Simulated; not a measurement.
# PdCl4: from a guess to a relaxed structure, part 2 of 3

The task: take a trial cell of PdCl4 to zero force and stress.

DFT PBE, scalar-relativistic, plane waves, PAW. Earlier steps stand in the parts before.

### 4 Full relaxation

File input.yaml:

```yaml
crystal:
  lattice:
    - [4.22002094, 0.0, 0.0]
    - [0.0, 4.22002094, 0.0]
    - [0.0, 0.0, 5.96801084]
  atoms:
    - { symbol: Pd, position: [0.0, 0.0, 0.0] }
    - { symbol: Cl, position: [0.5, 0.0, 0.25] }
    - { symbol: Cl, position: [0.0, 0.5, 0.75] }
    - { symbol: Cl, position: [0.5, 0.0, 0.75] }
    - { symbol: Cl, position: [0.0, 0.5, 0.25] }
basis:
  ecutwfc: 420
kpoints:
  mp_grid: { grid: [10, 10, 6] }
hamiltonian:
  xc: pbe
scf:
  occupations: { method: gaussian, width: 0.1 }
output:
  forces: true
  stress: true
  eigenvalues: true
  write_density: true
  write_potential: true
  elf: true
  volumetric_format: npy
relax:
  adjacent_minimum: "off"
  f_tol: 0.01
  max_steps: 80
  cell: { stress_tol: 0.05 }
```

Command:

```sh
> dft run input.yaml --threads 1 --pin off --max-ram 2048MiB --backend cpu --events-out ev --progress --plain --runs-dir out
```

What it wrote:

```text
Warning: RAYON_NUM_THREADS=1 ignored (pool sized by the plan → 1); use --threads N
Engine: dft, aarch64-unknown-linux-gnu
Pseudopotentials: kind: paw
Pseudopotential: Pd, paw, valence charge 18, recommended cutoff 420 eV (normal), Pd.paw
Pseudopotential: Cl, paw, valence charge 7, recommended cutoff 420 eV (normal), Cl.paw
Functional definition: PBE
  parameter kappa = 0.804
  parameter beta = 0.06672455060314922
  exchange = pbe_x(kappa = kappa, mu = beta*pi^2/3)
  correlation = pbe_c(beta = beta)
Crystal: 5 atoms, lattice volume = 106.282 Å³
Basis set: ecut = 420 eV, 2071 PW (Γ), exchange–correlation on 60×60×80 points (8 copies of the dense FFT grid, shifted against one another)
Bands: 28, of which v1, the nominal top of the filled ones, is band 23 counted from 1 (22 counted from 0)
Symmetry: 16 space group operations
Space group: P4/mmm (ITA 123), of the structure as read, at distance tolerance 4.7e-5 Å
k-points: 84 of 600
Non-local potential: Pd, projectors of the file, l = 0: 2, l = 1: 2, l = 2: 2, l = 3: 1
Non-local potential: Cl, projectors of the file, l = 0: 2, l = 1: 2, l = 2: 2
PAW form: soft (Blöchl's): semilocal exchange-correlation on the pseudo side does not see the compensation charge
PAW one-centre angular grid: Pd, 590 points (default); XC on 64 Gauss nodes
PAW one-centre angular grid: Cl, 110 points (default); XC on 64 Gauss nodes
Initial density: superposition of atomic densities (neutral atoms: chi_scale 0, normalization atom), corrected by the library's trained network
Initial wavefunctions: pseudopotential atomic-orbital guess
Functional: x = pbe(κ = 0.804, μ = 0.2195149727645171), c = pbe(β = 0.06672455060314922)
SCF iter   1: F=—  HF=-11289.958366 eV  |F-HF|=—  |Δ(HF+E_count)|=         —  Δρ=7.23e-3  dr2=8.42e-2  ethr=1.77e-3  ⟨swp⟩=7.0  Hψ=10964  notcnv=0
preconditioner: auto → LDOS  [metal: Δε(μ)=0.002 eV  Ē_g=9.728 eV  σ=0.100 eV  W_gap=0.01  n_scr=28 (ndim 8)  ℏωp=22.2 eV  f_vac=0.080  D(μ)=7.67/eV (n_scr^D=90)  β→1.0]
SCF iter   2: F=—  HF=-11289.951544 eV  |F-HF|=—  |Δ(HF+E_count)|=   6.82e-3  Δρ=4.88e-3  dr2=2.12e-2  ethr=1.83e-4  ⟨swp⟩=2.2  Hψ=4668  notcnv=0  defer=2
SCF iter   3: F=—  HF=-11289.947901 eV  |F-HF|=—  |Δ(HF+E_count)|=   3.64e-3  Δρ=1.75e-3  dr2=7.23e-3  ethr=4.61e-5  ⟨swp⟩=2.0  Hψ=3933  notcnv=0  defer=2
SCF iter   4: F=—  HF=-11289.947730 eV  |F-HF|=—  |Δ(HF+E_count)|=   1.71e-4  Δρ=1.21e-3  dr2=2.65e-3  ethr=1.57e-5  ⟨swp⟩=1.6  Hψ=3150  notcnv=0  defer=2
SCF iter   5: F=—  HF=-11289.947675 eV  |F-HF|=—  |Δ(HF+E_count)|=   5.50e-5  Δρ=3.66e-4  dr2=2.16e-4  ethr=5.77e-6  ⟨swp⟩=1.0  Hψ=2350  notcnv=0  defer=2
SCF iter   6: F=—  HF=-11289.947697 eV  |F-HF|=—  |Δ(HF+E_count)|=   2.16e-5  Δρ=6.42e-5  dr2=2.91e-6  ethr=4.69e-7  ⟨swp⟩=1.0  Hψ=2351  notcnv=0  defer=2
SCF iter   7: F=—  HF=-11289.947671 eV  |F-HF|=—  |Δ(HF+E_count)|=   2.57e-5  Δρ=1.06e-5  dr2=5.47e-8  ethr=2.17e-10  ⟨swp⟩=7.6  Hψ=17503  notcnv=0
SCF iter   8: F=-11289.947671 eV  HF=-11289.947671 eV  |F-HF|=2.49e-10  |Δ(HF+E_count)|=   1.34e-7  Δρ=3.19e-6  dr2=5.74e-9  ethr=1.19e-10  ⟨swp⟩=5.7  Hψ=14263  notcnv=0
SCF 1 converged in 8 iterations: F = -11289.947671 eV  dr2 = 5.74e-9
relax step   1: F+E_penalty+E_count = -11289.94767124 eV  Δ(F+E_penalty+E_count) = +0.000e0 eV  max|allowed force component| = 9.187e-2 eV/Å  Δτ_max = 0.0000 Å  P = +3.269 GPa  Ω = 106.282 Å³  (8 SCF iters, dr2 threshold 1.00e-7 eV, accepted)
Crystal: 5 atoms, lattice volume = 117.834 Å³
Basis set: ecut = 420 eV, 2301 PW (Γ), exchange–correlation on 60×60×80 points (8 copies of the dense FFT grid, shifted against one another)
Initial density: handed on by an earlier stage of this run
Initial wavefunctions: those handed on with the density
iter 1 solved again at ethr=3.06e-4 eV; its pass at ethr=3.10e-3 eV (dr2=1.41e-1 eV) is discarded
SCF iter   1: F=—  HF=-11290.049416 eV  |F-HF|=—  |Δ(HF+E_count)|=         —  Δρ=8.99e-3  dr2=1.35e-1  ethr=3.06e-4  ⟨swp⟩=1.0  Hψ=12220  notcnv=0
preconditioner: auto → LDOS  [metal: Δε(μ)=0.008 eV  Ē_g=9.481 eV  σ=0.100 eV  W_gap=0.05  n_scr=28 (ndim 8)  ℏωp=21.1 eV  f_vac=0.125  D(μ)=7.94/eV (n_scr^D=90)  β→1.0]
SCF iter   2: F=—  HF=-11290.028812 eV  |F-HF|=—  |Δ(HF+E_count)|=   2.06e-2  Δρ=5.52e-3  dr2=2.78e-2  ethr=2.94e-4  ⟨swp⟩=2.0  Hψ=4012  notcnv=0
SCF iter   3: F=—  HF=-11290.026536 eV  |F-HF|=—  |Δ(HF+E_count)|=   2.28e-3  Δρ=1.73e-3  dr2=8.85e-3  ethr=6.03e-5  ⟨swp⟩=2.0  Hψ=4030  notcnv=0
SCF iter   4: F=—  HF=-11290.026034 eV  |F-HF|=—  |Δ(HF+E_count)|=   5.02e-4  Δρ=1.16e-3  dr2=3.00e-3  ethr=1.92e-5  ⟨swp⟩=1.6  Hψ=3218  notcnv=0
SCF iter   5: F=—  HF=-11290.025910 eV  |F-HF|=—  |Δ(HF+E_count)|=   1.23e-4  Δρ=5.94e-4  dr2=6.54e-4  ethr=6.51e-6  ⟨swp⟩=1.0  Hψ=2352  notcnv=0
SCF iter   6: F=—  HF=-11290.025935 eV  |F-HF|=—  |Δ(HF+E_count)|=   2.46e-5  Δρ=2.18e-4  dr2=9.23e-5  ethr=1.42e-6  ⟨swp⟩=1.0  Hψ=2360  notcnv=0
SCF iter   7: F=—  HF=-11290.025838 eV  |F-HF|=—  |Δ(HF+E_count)|=   9.65e-5  Δρ=4.27e-5  dr2=1.85e-6  ethr=2.01e-7  ⟨swp⟩=1.0  Hψ=2360  notcnv=0
SCF iter   8: F=-11290.025840 eV  HF=-11290.025840 eV  |F-HF|=1.47e-8  |Δ(HF+E_count)|=   1.48e-6  Δρ=6.35e-6  dr2=4.58e-8  ethr=1.09e-9  ⟨swp⟩=10.7  Hψ=17517  notcnv=0
SCF 2 converged in 8 iterations: F = -11290.025840 eV  dr2 = 4.58e-8
relax step   2: F+E_penalty+E_count = -11290.02583983 eV  Δ(F+E_penalty+E_count) = -7.817e-2 eV  max|allowed force component| = 1.489e-1 eV/Å  Δτ_max = 0.1024 Å  P = -0.152 GPa  Ω = 117.834 Å³  energy of the carried Pulay correction = -8.887e-4 eV  (8 SCF iters, dr2 threshold 5.00e-7 eV, accepted)
Crystal: 5 atoms, lattice volume = 115.930 Å³
Basis set: ecut = 420 eV, 2261 PW (Γ), exchange–correlation on 60×60×80 points (8 copies of the dense FFT grid, shifted against one another)
iter 1 solved again at ethr=1.24e-5 eV; its pass at ethr=3.10e-3 eV (dr2=5.71e-3 eV) is discarded
SCF iter   1: F=—  HF=-11290.046247 eV  |F-HF|=—  |Δ(HF+E_count)|=         —  Δρ=2.64e-3  dr2=6.12e-3  ethr=1.24e-5  ⟨swp⟩=2.0  Hψ=11940  notcnv=0
preconditioner: auto → LDOS  [metal: Δε(μ)=0.007 eV  Ē_g=9.556 eV  σ=0.100 eV  W_gap=0.04  n_scr=28 (ndim 8)  ℏωp=21.3 eV  f_vac=0.113  D(μ)=8.18/eV (n_scr^D=98)  β→1.0]
SCF iter   2: F=—  HF=-11290.045651 eV  |F-HF|=—  |Δ(HF+E_count)|=   5.96e-4  Δρ=1.99e-3  dr2=5.65e-3  ethr=1.24e-5  ⟨swp⟩=2.0  Hψ=3954  notcnv=0
SCF iter   3: F=—  HF=-11290.044655 eV  |F-HF|=—  |Δ(HF+E_count)|=   9.96e-4  Δρ=3.35e-4  dr2=1.83e-4  ethr=1.23e-5  ⟨swp⟩=2.0  Hψ=3514  notcnv=0
SCF iter   4: F=—  HF=-11290.044525 eV  |F-HF|=—  |Δ(HF+E_count)|=   1.30e-4  Δρ=1.96e-4  dr2=7.04e-5  ethr=3.97e-7  ⟨swp⟩=2.0  Hψ=3595  notcnv=0
SCF iter   5: F=—  HF=-11290.044524 eV  |F-HF|=—  |Δ(HF+E_count)|=   8.05e-7  Δρ=1.13e-4  dr2=2.47e-5  ethr=1.53e-7  ⟨swp⟩=2.0  Hψ=3644  notcnv=0
SCF iter   6: F=—  HF=-11290.044525 eV  |F-HF|=—  |Δ(HF+E_count)|=   6.94e-7  Δρ=3.44e-5  dr2=1.85e-6  ethr=5.38e-8  ⟨swp⟩=1.0  Hψ=2352  notcnv=0
SCF iter   7: F=-11290.044525 eV  HF=-11290.044525 eV  |F-HF|=7.58e-8  |Δ(HF+E_count)|=   3.14e-7  Δρ=9.50e-6  dr2=1.45e-7  ethr=1.09e-9  ⟨swp⟩=9.3  Hψ=16546  notcnv=0
SCF 3 converged in 7 iterations: F = -11290.044525 eV  dr2 = 1.45e-7
relax step   3: F+E_penalty+E_count = -11290.04452494 eV  Δ(F+E_penalty+E_count) = -1.869e-2 eV  max|allowed force component| = 6.721e-2 eV/Å  Δτ_max = 0.0203 Å  P = +0.171 GPa  Ω = 115.930 Å³  energy of the carried Pulay correction = -7.485e-4 eV  (7 SCF iters, dr2 threshold 5.00e-7 eV, accepted)
[... from here on, the SCF cycles and remarks between the steps are left out ...]
relax step   4: F+E_penalty+E_count = -11290.05574119 eV  Δ(F+E_penalty+E_count) = -1.122e-2 eV  max|allowed force component| = 2.405e-2 eV/Å  Δτ_max = 0.0074 Å  P = +0.329 GPa  Ω = 115.348 Å³  energy of the carried Pulay correction = -7.052e-4 eV  (7 SCF iters, dr2 threshold 5.00e-7 eV, accepted)
relax step   5: F+E_penalty+E_count = -11290.07085833 eV  Δ(F+E_penalty+E_count) = -1.512e-2 eV  max|allowed force component| = 5.797e-3 eV/Å  Δτ_max = 0.0437 Å  P = +0.090 GPa  Ω = 118.992 Å³  energy of the carried Pulay correction = -9.727e-4 eV  (8 SCF iters, dr2 threshold 5.00e-7 eV, accepted)
relax step   6: F+E_penalty+E_count = -11290.07294055 eV  Δ(F+E_penalty+E_count) = -2.082e-3 eV  max|allowed force component| = 7.071e-3 eV/Å  Δτ_max = 0.0173 Å  P = +0.002 GPa  Ω = 120.546 Å³  energy of the carried Pulay correction = -1.084e-3 eV  (6 SCF iters, dr2 threshold 1.48e-7 eV, accepted)
relax step   7: F+E_penalty+E_count = -11290.07310418 eV  Δ(F+E_penalty+E_count) = -1.636e-4 eV  max|allowed force component| = 1.203e-3 eV/Å  Δτ_max = 0.0085 Å  P = +0.011 GPa  Ω = 121.174 Å³  energy of the carried Pulay correction = -1.129e-3 eV  (9 SCF iters, accepted)
relax step   8: F+E_penalty+E_count = -11290.07898896 eV  Δ(F+E_penalty+E_count) = -5.885e-3 eV  max|allowed force component| = 8.519e-4 eV/Å  Δτ_max = 0.0000 Å  P = +0.111 GPa  Ω = 121.174 Å³  stress off target by 2.60e-1 GPa  SCF on the basis re-selected at this cell (its energy is not comparable with the rows above)  (8 SCF iters)
relax step   9: F+E_penalty+E_count = -11290.08169268 eV  Δ(F+E_penalty+E_count) = -2.704e-3 eV  max|allowed force component| = 7.475e-4 eV/Å  Δτ_max = 0.0209 Å  P = +0.106 GPa  Ω = 123.031 Å³  energy of the carried Pulay correction = -1.475e-4 eV  (7 SCF iters, dr2 threshold 1.69e-7 eV, accepted)
relax step  10: F+E_penalty+E_count = -11290.08374440 eV  Δ(F+E_penalty+E_count) = -2.052e-3 eV  max|allowed force component| = 3.385e-3 eV/Å  Δτ_max = 0.0383 Å  P = +0.036 GPa  Ω = 126.756 Å³  energy of the carried Pulay correction = -5.372e-4 eV  (8 SCF iters, dr2 threshold 7.52e-8 eV, accepted)
relax step  11: F+E_penalty+E_count = -11290.08375738 eV  Δ(F+E_penalty+E_count) = -1.299e-5 eV  max|allowed force component| = 5.889e-3 eV/Å  Δτ_max = 0.0111 Å  P = +0.011 GPa  Ω = 127.940 Å³  energy of the carried Pulay correction = -6.941e-4 eV  (7 SCF iters, dr2 threshold 1.11e-8 eV, accepted)
relax step  12: F+E_penalty+E_count = -11290.08367198 eV  Δ(F+E_penalty+E_count) = +8.540e-5 eV  max|allowed force component| = 5.871e-3 eV/Å  Δτ_max = 0.0069 Å  P = -0.001 GPa  Ω = 128.599 Å³  energy of the carried Pulay correction = -7.883e-4 eV  (9 SCF iters, accepted)
relax step  13: F+E_penalty+E_count = -11290.08374715 eV  Δ(F+E_penalty+E_count) = -7.517e-5 eV  max|allowed force component| = 2.443e-4 eV/Å  Δτ_max = 0.0037 Å  P = -0.002 GPa  Ω = 128.268 Å³  energy of the carried Pulay correction = -7.402e-4 eV  (8 SCF iters, accepted)
Basis set: ecut = 420 eV, 2479 PW (Γ), exchange–correlation on 60×60×96 points (8 copies of the dense FFT grid, shifted against one another)
iter 1 solved again at ethr=3.25e-7 eV; its pass at ethr=3.10e-3 eV (dr2=1.50e-4 eV) is discarded
SCF iter   1: F=—  HF=-11290.083613 eV  |F-HF|=—  |Δ(HF+E_count)|=         —  Δρ=1.50e-4  dr2=1.21e-6  ethr=3.25e-7  ⟨swp⟩=3.2  Hψ=17069  notcnv=0
preconditioner: auto → LDOS  [metal: Δε(μ)=0.007 eV  Ē_g=9.478 eV  σ=0.100 eV  W_gap=0.04  n_scr=36 (ndim 8)  ℏωp=20.2 eV  f_vac=0.192  D(μ)=7.47/eV (n_scr^D=66)  β→1.0]
SCF iter   2: F=—  HF=-11290.084398 eV  |F-HF|=—  |Δ(HF+E_count)|=   7.85e-4  Δρ=1.71e-5  dr2=1.34e-7  ethr=2.64e-9  ⟨swp⟩=3.0  Hψ=4862  notcnv=0
SCF iter   3: F=—  HF=-11290.084398 eV  |F-HF|=—  |Δ(HF+E_count)|=   6.98e-8  Δρ=6.14e-6  dr2=3.64e-8  ethr=2.92e-10  ⟨swp⟩=2.0  Hψ=4102  notcnv=0
SCF iter   4: F=—  HF=-11290.084398 eV  |F-HF|=—  |Δ(HF+E_count)|=   3.14e-8  Δρ=1.81e-6  dr2=5.06e-9  ethr=7.91e-11  ⟨swp⟩=2.3  Hψ=3694  notcnv=0
SCF iter   5: F=—  HF=-11290.084398 eV  |F-HF|=—  |Δ(HF+E_count)|=   2.69e-9  Δρ=1.53e-6  dr2=4.14e-9  ethr=1.10e-11  ⟨swp⟩=2.4  Hψ=3381  notcnv=0
SCF iter   6: F=—  HF=-11290.084398 eV  |F-HF|=—  |Δ(HF+E_count)|=  4.37e-10  Δρ=5.49e-7  dr2=6.46e-10  ethr=8.99e-12  ⟨swp⟩=1.2  Hψ=2369  notcnv=0
SCF iter   7: F=-11290.084398 eV  HF=-11290.084398 eV  |F-HF|=3.64e-12  |Δ(HF+E_count)|=  1.09e-10  Δρ=7.33e-8  dr2=8.30e-12  ethr=1.00e-12  ⟨swp⟩=5.3  Hψ=12132  notcnv=0
SCF 14 converged in 7 iterations: F = -11290.084398 eV  dr2 = 8.30e-12
relax step  14: F+E_penalty+E_count = -11290.08439817 eV  Δ(F+E_penalty+E_count) = -6.510e-4 eV  max|allowed force component| = 3.842e-4 eV/Å  Δτ_max = 0.0000 Å  P = -0.008 GPa  Ω = 128.268 Å³  stress off target by 1.38e-2 GPa  SCF on the basis re-selected at this cell (its energy is not comparable with the rows above)  (7 SCF iters)
basis re-selected at this cell: Δ(F+E_penalty+E_count) = -6.510e-4 eV, ΔP = -0.006 GPa vs the last step (what re-selecting the basis moved, of the pressure what is left beyond the Pulay correction that the steps carried, after the strain that the cell walked since its last selection, with what the two solves' SCF thresholds leave and, on support functions, any second-order correction that the steps lacked; it is no measure of the basis error at this ecutwfc). The dense FFT grid was sized anew with the basis: this SCF ran on 30×30×48 points, the steps before it on 30×30×45, so part of this shift can come from that change (see relax.cell in the input reference). This SCF's stress stands 1.38e-2 GPa from its target on what of the cell is left free (relax.cell.stress_tol is 5.00e-2 GPa) and its largest allowed force component is 3.84e-4 eV/Å (relax.f_tol is 1.00e-2 eV/Å): within both
SCF converged after 7 iterations
Free energy (F): -11290.084398 eV
Harris-Foulkes:  -11290.084398 eV  (|F-HF|=3.64e-12)
Internal energy: -11290.047047 eV  (E = F + TS)
E sigma→0 (E₀):  -11290.065723 eV
Entropy (-TS):   -0.037351 eV (-7.470 meV/atom)
Fermi energy:    3.217528 eV
--- Per-component energies (eV) ---
  E_band       = -513.931323
  E_kinetic    = 1146.489510
  E_local      = -5473.829089  (includes V_loc(G=0)·N_el)
  E_nonlocal   = 333.488904
  E_hartree    = 2242.525656
  E_xc         = -590.927829
  E_vxc        = -691.358104  (∫ρ·V_xc dr)
  E_paw        = -6385.299148  (= ΣΔE_a)
  E_vpaw       = -313.774533  (= ΣTr[D̂ρ^β])
  E_aug_tail   = 0.000582  (compensation charges beyond the density's cutoff)
  E_ewald      = -2562.495634
  E_smearing   = -0.037351  (= −TS)
  E_closure    = 0.000000  (closes the sum)
  Σ components = -11290.084398   (vs F -11290.084398, Δ=0.00e0)
--- Forces (eV/Å), atoms counted from 1 ---
  atom   1  Pd    -0.00000000    -0.00000000     0.00000000
  atom   2  Cl     0.00000000     0.00000000    -0.00038415
  atom   3  Cl     0.00000000     0.00000000     0.00038415
  atom   4  Cl     0.00000000     0.00000000     0.00038415
  atom   5  Cl     0.00000000     0.00000000    -0.00038415
  max |Σ_I F_I| component: 1.58e-30 eV/Å
--- Stress (GPa, compression-positive) ---
       -0.013833       0.000000       0.000000
        0.000000      -0.013833       0.000000
        0.000000       0.000000       0.004487
  P = ⅓ Tr σ = -0.0077 GPa (-0.077 kbar)
--- Band table (eV; the first three rows and the last of 84) ---
  k-point 0: bands = ["-81.3160", "-47.0390", "-47.0081", "-47.0081", "-12.2025", "-11.6465", "-10.5565", "-10.0763", "-1.6272", "-1.6272", "-1.5187", "-0.7239", "-0.7239", "-0.7131", "0.9926", "1.1815", "1.4563", "1.9890", "1.9890", "2.5924", "2.5924", "2.6381", "3.2472", "3.7928", "3.7928", "7.8628", "9.8710", "10.0311"]
  k-point 1: bands = ["-81.3160", "-47.0390", "-47.0081", "-47.0081", "-12.1968", "-11.6539", "-10.5526", "-10.0811", "-1.6307", "-1.6307", "-1.4700", "-0.7168", "-0.7168", "-0.6945", "0.9927", "1.1636", "1.3737", "1.9815", "1.9815", "2.5743", "2.5961", "2.5961", "3.2817", "3.7875", "3.7875", "7.9926", "9.8015", "10.1399"]
  k-point 2: bands = ["-81.3160", "-47.0390", "-47.0081", "-47.0081", "-12.1848", "-11.6691", "-10.5447", "-10.0909", "-1.6375", "-1.6375", "-1.3638", "-0.7028", "-0.7028", "-0.6564", "0.9927", "1.0613", "1.2710", "1.9667", "1.9667", "2.4603", "2.6035", "2.6035", "3.3360", "3.7769", "3.7769", "8.2589", "9.6593", "10.4552"]
  k-point 83: bands = ["-81.3160", "-47.0387", "-47.0091", "-47.0091", "-11.2320", "-11.2320", "-10.9430", "-10.9430", "-2.6268", "-1.5929", "-1.5212", "-0.5773", "-0.0748", "0.1933", "0.1933", "0.2087", "0.2087", "1.1233", "1.6707", "2.8849", "2.9171", "2.9171", "3.4369", "3.6309", "4.0544", "8.7609", "11.3420", "11.3942"]
--- Relaxed structure (12 steps of the walk, 12 accepted, 2 SCFs on fresh bases) ---
  F+E_penalty+E_count = -11290.08439817 eV   max|allowed force component| = 3.842e-4 eV/Å   (the final SCF, on the basis selected at the relaxed cell)
  cell:  # Å, volume = 128.2682 Å³
    - [4.233464303655195, 6.005329817685815e-34, 0.0]
    - [6.005329817685815e-34, 4.233464303655195, 0.0]
    - [0.0, 0.0, 7.1569369805365985]
  atoms:
    - { symbol: Pd, position: [-1.9164362567493174e-36, 6.096941393565271e-36, 4.360054436438006e-19] }
    - { symbol: Cl, position: [0.5, 6.275214533728004e-36, 0.2135328468833429] }
    - { symbol: Cl, position: [-4.61170329458455e-35, 0.5, 0.7864671531166574] }
    - { symbol: Cl, position: [0.5, -9.448476428624633e-37, 0.7864671531166574] }
    - { symbol: Cl, position: [-4.4601711254462317e-35, 0.5, 0.2135328468833429] }
```

Run time: 3.5 min. Hardware: 1 thread of Arm Neoverse V2, shared host; peak memory 0.51 GiB.

The steps of the relaxation:

```csv
step,energy from step 1 (eV/cell),largest force component (eV/Å),pressure (GPa),volume (Å³)
1,0.0000,0.0919,3.27,106.28
2,-0.0782,0.1489,-0.15,117.83
3,-0.0969,0.0672,0.17,115.93
4,-0.1081,0.0240,0.33,115.35
5,-0.1232,0.0058,0.09,118.99
6,-0.1253,0.0071,0.00,120.55
7,-0.1254,0.0012,0.01,121.17
8,-0.1313,0.0009,0.11,121.17
9,-0.1340,0.0007,0.11,123.03
10,-0.1361,0.0034,0.04,126.76
11,-0.1361,0.0059,0.01,127.94
12,-0.1360,0.0059,0.00,128.60
13,-0.1361,0.0002,0.00,128.27
14,-0.1367,0.0004,-0.01,128.27
```

Step 1 is the start. Steps 8, 14 each repeat the geometry before them on a plane-wave basis chosen anew, so the energy can jump there without any move.

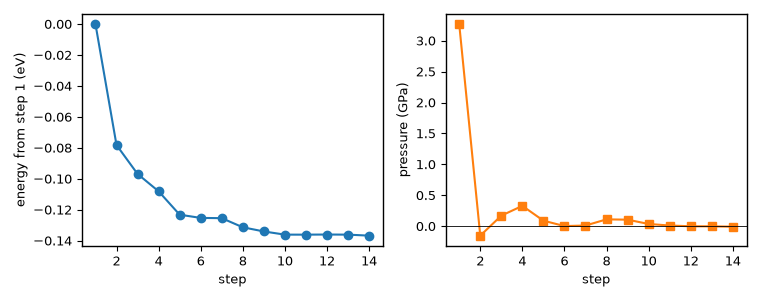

Energy and pressure along the relaxation.

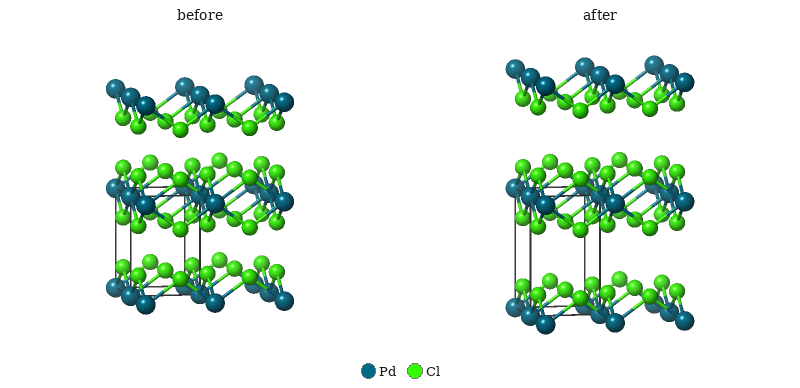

The structure before (left) and after (right) the relaxation, drawn at the same scale.

|  | before | after | change |
| --- | --- | --- | --- |
| a (Å) | 4.220 | 4.233 | +0.3 % |
| b (Å) | 4.220 | 4.233 | +0.3 % |
| c (Å) | 5.968 | 7.157 | +19.9 % |
| volume (Å³/atom) | 21.26 | 25.65 | +20.7 % |
| shortest distance (Å) | 2.584 | 2.611 | +1.0 % |
| space group (0.01 Å) | P4/mmm | P4/mmm | same |

The end holds layers, chains or molecules that no bond joins, and this functional has no dispersion term, so the space between them comes out too large.

Forces and stress were held to the start's 16 operations: a distortion of lower symmetry was not tested.

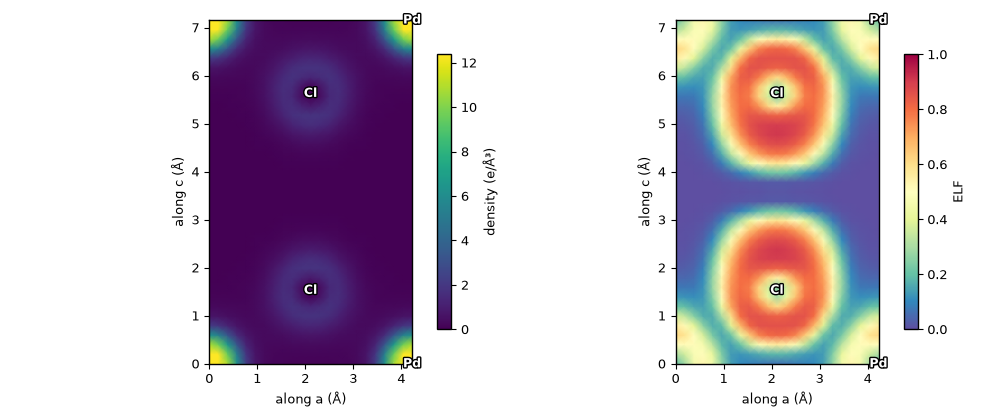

Density (left) and ELF (right) in a lattice plane of the grid's cell (edges 4.23 and 7.16 Å, at 0.000 of the third edge), which holds Pd and Cl. Only atoms in the plane are labelled; the density scale stops at 12.38 e/Å³. Both are smooth fields of the valence electrons: close to the nuclei they are not physical.

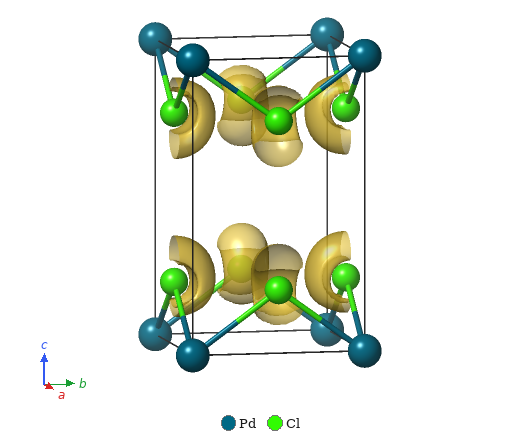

Surface of ELF = 0.85, drawn in one cell.

The highest ELF values outside the cores: 0.91 beside Cl, off the lines to its neighbours, 0.8 Å from Cl.

(Continued in part 3 of 3.)
